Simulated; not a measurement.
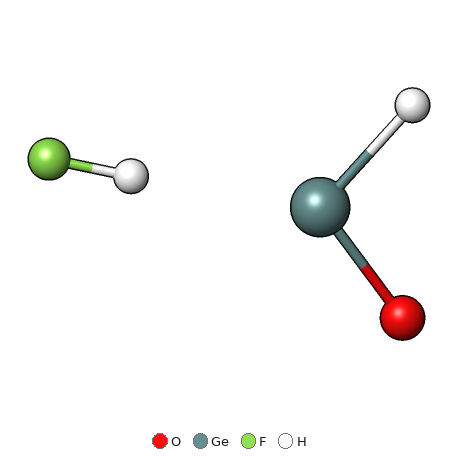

Charge −1, singlet. The computed structure is the end point of a PBE0-D4/def2-TZVPD optimisation. No frequency run is at hand to confirm it as a minimum. Method: RKS PBE0-D4/def2-TZVPPD.

### Estimate the HOMO energy (Kohn–Sham orbital).

−0.95 eV.

The PBE0-D4/def2-TZVPPD run behind this (5 atoms in its input) took 3.2 s (wall time) on 2 threads of Intel Xeon Platinum 8259CL. The host was shared with other jobs. The program was a development build.
